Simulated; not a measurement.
## Single-point calculation, with input and output: WSe$_{2}$

- system: WSe$_{2}$ (slab, 6 atoms in the cell)
- method: DFT, PBE, dispersion d3bj, plane waves, PAW, PAW set soft_1, no spin polarisation

Figures and captions count atoms from 1; the log counts them from 0 in places.

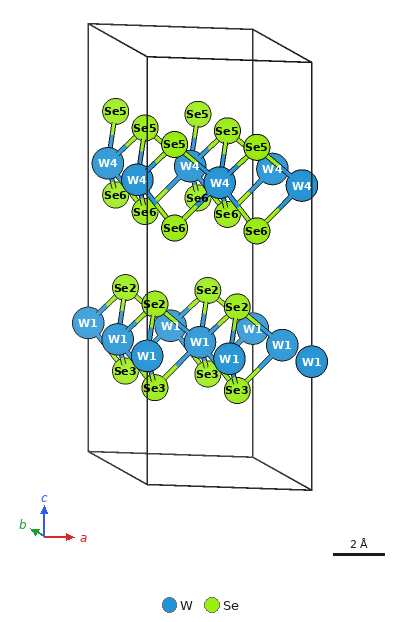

**Figure 1.** The structure as given in the input (ball-and-stick view of the 2 × 2 repeat of the cell, with the vacuum cut short, seen slightly off an axis; atoms are numbered from 1 in the order of the input). Near neighbours in the crystal (not all of them lie inside the picture): W has 6 Se at 2.54 Å; Se has 3 W at 2.54 Å.

Key numbers:

```json
{"quantity": "outcome", "value": "converged"}
{"quantity": "electrons treated", "value": "92"}
{"quantity": "free energy", "value": "−42653.8220 eV"}
{"quantity": "Fermi energy", "value": "5.032 eV"}
{"quantity": "gap on the k-point mesh", "value": "1.54 eV"}
{"quantity": "largest force (length of the vector)", "value": "0.051 eV/Å"}
{"quantity": "hardware", "value": "2 threads of Arm Neoverse V2, 24 GiB of memory available, shared host"}
{"quantity": "wall time", "value": "36 s (CPU time 71 s)"}
{"quantity": "peak memory", "value": "0.68 GiB"}
```

Remarks:

Settings chosen away from the usual ones: crystal.symmetry set to {"detect": false}. Spin–orbit coupling is left out, which matters for W.

Input file:
```yaml
crystal:
  lattice:
    - [3.2857532946, 0.0, 0.0]
    - [-1.6428766473, 2.8455458237, 0.0]
    - [0.0, 0.0, 24.2374188416]
  atoms:
    - { symbol: W, position: [0.0, 0.0, 0.2551573148] }
    - { symbol: Se, position: [0.3333333333, 0.6666666667, 0.3246512953] }
    - { symbol: Se, position: [0.3333333333, 0.6666666667, 0.1856633344] }
    - { symbol: W, position: [0.0, 0.3333333333, 0.5389626765] }
    - { symbol: Se, position: [0.3333333333, 1.0, 0.608456657] }
    - { symbol: Se, position: [0.3333333333, 1.0, 0.4694686961] }
  symmetry: { detect: false }
basis:
  ecutwfc: 420
kpoints:
  mp_grid: { grid: [9, 9, 1] }
hamiltonian:
  xc: pbe
  pseudopotentials: { kind: paw, paw: { folder: soft_1 } }
  dispersion: d3bj
scf:
  occupations: { method: gaussian, width: 0.05 }
output:
  forces: true
  eigenvalues: true
efield:
  axis: 3
  dipole_correction: true
  ramp_width: 0.04
```

Command:
```bash
dft run input.yaml --threads 2 --pin off --max-ram 6144MiB --backend cpu --events-out ev --progress --plain --runs-dir out
```

Output:
```
Engine: dft, aarch64-unknown-linux-gnu
Pseudopotentials: kind: paw
Pseudopotential: W, paw, valence charge 14, recommended cutoff 420 eV (normal), [file]
Pseudopotential: Se, paw, valence charge 16, recommended cutoff 420 eV (normal), [file]
Functional definition: PBE
  parameter kappa = 0.804
  parameter beta = 0.06672455060314922
  exchange = pbe_x(kappa = kappa, mu = beta*pi^2/3)
  correlation = pbe_c(beta = beta)
Crystal: 6 atoms, lattice volume = 226.614 Å³
Basis set: ecut = 420 eV, 4497 PW (Γ), exchange–correlation on 48×48×360 points (8 copies of the dense FFT grid, shifted against one another)
Bands: 56, of which v1, the nominal top of the filled ones, is band 46 counted from 1 (45 counted from 0)
Symmetry: 1 space group operations
k-points: 41 of 81 (time reversal used)
Non-local potential: W, projectors of the file, l = 0: 3, l = 1: 2, l = 2: 2, l = 3: 1
Non-local potential: Se, projectors of the file, l = 0: 2, l = 1: 2, l = 2: 3, l = 3: 1
PAW form: soft (Blöchl's): semilocal exchange-correlation on the pseudo side does not see the compensation charge
PAW one-centre angular grid: W, 590 points (default); XC on 64 Gauss nodes
PAW one-centre angular grid: Se, 590 points (default); XC on 64 Gauss nodes
Initial density: superposition of atomic densities (neutral atoms: chi_scale 0, normalization atom)
Initial wavefunctions: pseudopotential atomic-orbital guess
Functional: x = pbe(κ = 0.804, μ = 0.2195149727645171), c = pbe(β = 0.06672455060314922)
iter 1 solved again at ethr=2.29e-3 eV; its pass at ethr=3.10e-3 eV (dr2=2.10e0 eV) is discarded
SCF iter   1: F=—  HF=-42654.402827 eV  |F-HF|=—  |Δ(HF+E_count)|=         —  Δρ=2.50e-2  dr2=2.14e0  ethr=2.29e-3  p=0.000 e·Å  D=2.58e-7 V/Å  ΔV_dip=-0.00 eV  dr2_dipole=6.26e-12  V_vac-E_F(+/−)=5.61/5.61 eV  ⟨swp⟩=1.0  Hψ=12361  notcnv=0
efield: sawtooth ramp at fractional position 0.8771 (placed from the atoms, in the widest stretch of the axis that holds none; the zero of the levels goes with the place), width 0.0400; the density the first Hamiltonian is built on has a dipole p = 0.000 e·Å; the dipole correction subtracts the counter field D = 2.58e-7 V/Å, which shifts the + side's vacuum level by -0.00 eV against the − side's; the planar-averaged density in the ramp window peaks in size at 1.2e-5 e/Å³
preconditioner: auto → Resta (q_TF=auto, 2.348 Å⁻¹)  ε∞=3.7  [insulator: Δε(μ)=1.575 eV  Ē_g=9.050 eV  σ=0.050 eV  W_gap=1.00  n_scr=60 (ndim 8)  ℏωp=14.8 eV  f_vac=0.447  D(μ)=0.00/eV (n_scr^D=0)  ε∞_Penn≈3.7  vacuum switching on, ρ_ref=5.9e-3 e/Å³]
SCF iter   2: F=—  HF=-42653.945893 eV  |F-HF|=—  |Δ(HF+E_count)|=   4.57e-1  Δρ=1.36e-2  dr2=4.95e-1  ethr=2.29e-3  p=0.000 e·Å  D=1.99e-5 V/Å  ΔV_dip=-0.00 eV  dr2_dipole=2.43e-8  V_vac-E_F(+/−)=4.99/4.99 eV  ⟨swp⟩=2.8  Hψ=3849  notcnv=0  defer=18
SCF iter   3: F=—  HF=-42653.823253 eV  |F-HF|=—  |Δ(HF+E_count)|=   1.23e-1  Δρ=2.20e-3  dr2=2.60e-2  ethr=5.38e-4  p=-0.000 e·Å  D=-2.97e-5 V/Å  ΔV_dip=0.00 eV  dr2_dipole=1.54e-7  V_vac-E_F(+/−)=4.51/4.51 eV  ⟨swp⟩=3.3  Hψ=3761  notcnv=0  defer=30
SCF iter   4: F=—  HF=-42653.822899 eV  |F-HF|=—  |Δ(HF+E_count)|=   3.53e-4  Δρ=1.59e-3  dr2=1.52e-2  ethr=2.83e-5  p=0.000 e·Å  D=6.25e-5 V/Å  ΔV_dip=-0.00 eV  dr2_dipole=3.75e-7  V_vac-E_F(+/−)=4.30/4.30 eV  ⟨swp⟩=3.5  Hψ=4906  notcnv=0  defer=53
SCF iter   5: F=—  HF=-42653.821820 eV  |F-HF|=—  |Δ(HF+E_count)|=   1.08e-3  Δρ=4.21e-4  dr2=9.88e-4  ethr=1.65e-5  p=-0.000 e·Å  D=-2.37e-5 V/Å  ΔV_dip=0.00 eV  dr2_dipole=6.60e-8  V_vac-E_F(+/−)=4.33/4.33 eV  ⟨swp⟩=2.0  Hψ=2872  notcnv=0  defer=61
SCF iter   6: F=—  HF=-42653.822038 eV  |F-HF|=—  |Δ(HF+E_count)|=   2.18e-4  Δρ=2.38e-4  dr2=4.36e-4  ethr=1.07e-6  p=0.000 e·Å  D=2.16e-5 V/Å  ΔV_dip=-0.00 eV  dr2_dipole=5.18e-8  V_vac-E_F(+/−)=4.29/4.29 eV  ⟨swp⟩=2.1  Hψ=3999  notcnv=0  defer=61
SCF iter   7: F=—  HF=-42653.822144 eV  |F-HF|=—  |Δ(HF+E_count)|=   1.06e-4  Δρ=1.46e-4  dr2=3.05e-4  ethr=4.74e-7  p=-0.000 e·Å  D=-2.33e-5 V/Å  ΔV_dip=0.00 eV  dr2_dipole=5.71e-8  V_vac-E_F(+/−)=4.29/4.29 eV  ⟨swp⟩=2.0  Hψ=2770  notcnv=0  defer=61
SCF iter   8: F=—  HF=-42653.822125 eV  |F-HF|=—  |Δ(HF+E_count)|=   1.95e-5  Δρ=5.18e-5  dr2=2.53e-5  ethr=3.32e-7  p=-0.000 e·Å  D=-5.13e-6 V/Å  ΔV_dip=0.00 eV  dr2_dipole=2.68e-9  V_vac-E_F(+/−)=4.28/4.28 eV  ⟨swp⟩=1.9  Hψ=2399  notcnv=0  defer=61
SCF iter   9: F=—  HF=-42653.822026 eV  |F-HF|=—  |Δ(HF+E_count)|=   9.92e-5  Δρ=9.23e-6  dr2=4.66e-7  ethr=2.75e-8  p=-0.000 e·Å  D=-6.31e-6 V/Å  ΔV_dip=0.00 eV  dr2_dipole=4.40e-9  V_vac-E_F(+/−)=4.27/4.27 eV  ⟨swp⟩=2.1  Hψ=3060  notcnv=0  defer=61
SCF iter  10: F=-42653.822026 eV  HF=-42653.822026 eV  |F-HF|=3.23e-8  |Δ(HF+E_count)|=   3.49e-7  Δρ=2.83e-6  dr2=5.40e-8  ethr=1.09e-10  p=0.000 e·Å  D=1.36e-5 V/Å  ΔV_dip=-0.00 eV  dr2_dipole=1.96e-8  V_vac-E_F(+/−)=4.27/4.27 eV  ⟨swp⟩=12.6  Hψ=11076  notcnv=0
SCF 1 converged in 10 iterations: F = -42653.822026 eV  dr2 = 5.40e-8
  greatest PAW one-centre occupation: 1.000 electrons in one spin orbital (limit 2), on the Se atom at site 5 (counted from 0), in its partial waves of l = 2
```

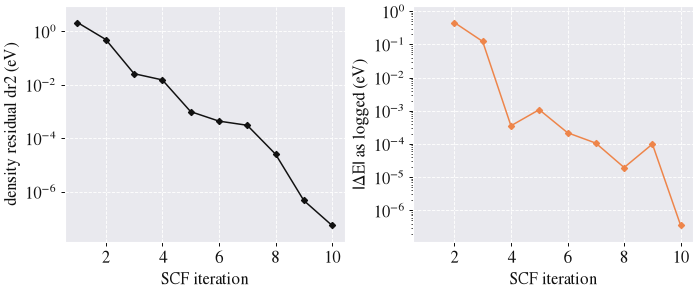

**Figure 2.** Convergence of the self-consistent field: density residual dr2 and size of the energy change against the SCF iteration. The residual falls at every step.

```
SCF converged after 10 iterations
Free energy (F): -42653.822026 eV
Harris-Foulkes:  -42653.822026 eV  (|F-HF|=3.23e-8)
Internal energy: -42653.822026 eV  (E = F + TS)
E sigma→0 (E₀):  -42653.822026 eV
Fermi energy:    5.031610 eV
Dipole field:    D = -0.000163 V/Å  (p = -0.000205 e·Å, saw-weighted, corrected)
Work function:   Φ+ = 4.2754 eV   Φ− = 4.2714 eV
Levels:          The Fermi level and band energies are counted from a zero that moves with the ramp; work functions are not
--- Per-component energies (eV) ---
  E_band       = -2455.849191
  E_kinetic    = 1288.722968
  E_local      = -84656.494237  (includes V_loc(G=0)·N_el)
  E_nonlocal   = -1467.628773
  E_hartree    = 42140.661951
  E_xc         = -877.261877
  E_vxc        = -826.330237  (∫ρ·V_xc dr)
  E_paw        = -25675.033211  (= ΣΔE_a)
  E_vpaw       = -1075.413115  (= ΣTr[D̂ρ^β])
  E_aug_tail   = -0.001246  (compensation charges beyond the density's cutoff)
  E_efield     = 0.000000  (sawtooth field / dipole correction)
  E_vefield    = 0.000000  (∫n·V_field dr)
  E_ewald      = 26595.533585
  E_disp       = -2.321185  (pairwise vdW)
  E_smearing   = -0.000000  (= −TS)
  E_closure    = -0.000000  (closes the sum)
  Σ components = -42653.822026   (vs F -42653.822026, Δ=0.00e0)
--- Forces (eV/Å), atoms counted from 1 ---
  atom   1  W      0.00482982    -0.00931190     0.02886160
  atom   2  Se     0.02158935    -0.03366368     0.03214351
  atom   3  Se    -0.00150022    -0.00018140     0.00528608
  atom   4  W     -0.00565000     0.00883945    -0.02876569
  atom   5  Se    -0.00090718    -0.00120859    -0.00529878
  atom   6  Se    -0.01835865     0.03552782    -0.03215480
  max |Σ_I F_I| component: 7.19e-5 eV/Å
--- Band table (eV; the first three rows and the last of 41) ---
  k-point 0: bands = ["-69.7405", "-69.7403", "-43.3014", "-43.3014", "-43.3011", "-43.3011", "-43.2995", "-43.2994", "-43.2991", "-43.2991", "-43.2716", "-43.2715", "-43.2712", "-43.2711", "-43.2668", "-43.2667", "-43.2665", "-43.2664", "-43.2592", "-43.2589", "-43.2533", "-43.2530", "-33.9992", "-33.9991", "-33.8602", "-33.8600", "-33.8596", "-33.8595", "-10.6075", "-10.5435", "-9.3890", "-9.2823", "-2.2001", "-1.8483", "1.5376", "1.9418", "1.9421", "1.9460", "1.9462", "2.4059", "3.0689", "3.0694", "3.0771", "3.0775", "3.6587", "4.1627", "7.2113", "7.2121", "7.2445", "7.2450", "7.3646", "7.3652", "7.4026", "7.4031", "8.5702", "8.7783"]
  k-point 1: bands = ["-69.7393", "-69.7391", "-43.3014", "-43.3011", "-43.3008", "-43.3006", "-43.2995", "-43.2991", "-43.2989", "-43.2986", "-43.2717", "-43.2716", "-43.2713", "-43.2712", "-43.2670", "-43.2669", "-43.2667", "-43.2664", "-43.2589", "-43.2586", "-43.2531", "-43.2527", "-33.9936", "-33.9934", "-33.8882", "-33.8876", "-33.8664", "-33.8661", "-10.4222", "-10.3584", "-9.2919", "-9.1897", "-1.9634", "-1.6107", "1.2967", "1.3984", "1.4089", "1.8931", "2.1213", "2.1248", "2.7673", "2.7735", "2.9567", "3.1704", "3.6458", "4.0243", "6.6420", "6.7956", "6.8692", "6.9762", "7.1400", "7.1686", "7.5232", "7.5438", "8.9882", "9.1665"]
  k-point 2: bands = ["-69.7363", "-69.7361", "-43.3014", "-43.3011", "-43.2995", "-43.2995", "-43.2992", "-43.2991", "-43.2976", "-43.2973", "-43.2722", "-43.2720", "-43.2716", "-43.2714", "-43.2675", "-43.2673", "-43.2671", "-43.2666", "-43.2583", "-43.2580", "-43.2524", "-43.2521", "-33.9792", "-33.9790", "-33.9584", "-33.9578", "-33.8828", "-33.8826", "-9.9103", "-9.8481", "-9.0250", "-8.9365", "-1.3603", "-1.0207", "0.2485", "0.2757", "0.6726", "0.9557", "2.1562", "2.1650", "2.4798", "2.5765", "2.5860", "2.8341", "3.3573", "3.4830", "5.9943", "6.3601", "6.7258", "6.7566", "6.8510", "7.1388", "8.0665", "8.1045", "9.6529", "9.8254"]
  k-point 40: bands = ["-69.7310", "-69.7309", "-43.3011", "-43.3010", "-43.2991", "-43.2988", "-43.2975", "-43.2974", "-43.2957", "-43.2953", "-43.2728", "-43.2727", "-43.2721", "-43.2720", "-43.2683", "-43.2680", "-43.2674", "-43.2671", "-43.2572", "-43.2569", "-43.2513", "-43.2509", "-34.0627", "-34.0626", "-33.9545", "-33.9544", "-33.9244", "-33.9241", "-8.8251", "-8.7634", "-8.4768", "-8.4096", "-1.5869", "-1.5192", "-0.6281", "-0.5212", "-0.1451", "0.1449", "1.0225", "1.1383", "2.0757", "2.1756", "2.1934", "2.4700", "3.5385", "3.6062", "6.2048", "6.4811", "6.8982", "6.9437", "7.4610", "7.6985", "8.4131", "8.6408", "9.7255", "10.2300"]
```

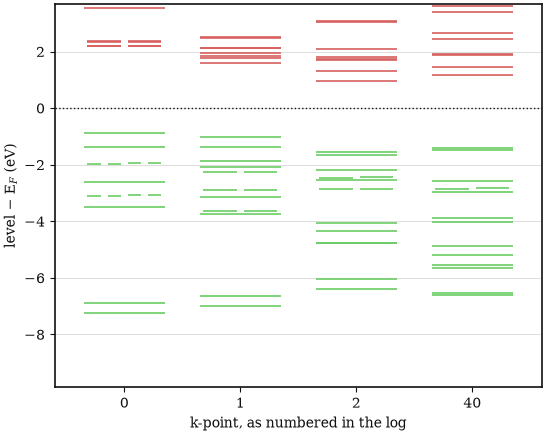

**Figure 3.** Kohn–Sham levels near the Fermi level (dotted) at the few k-points that the log prints; levels within 0.02 eV of each other stand side by side. Among these points the highest filled and lowest empty levels are 1.83 eV apart; the gap on the full mesh, 1.54 eV, has an edge at a point that isn't printed.
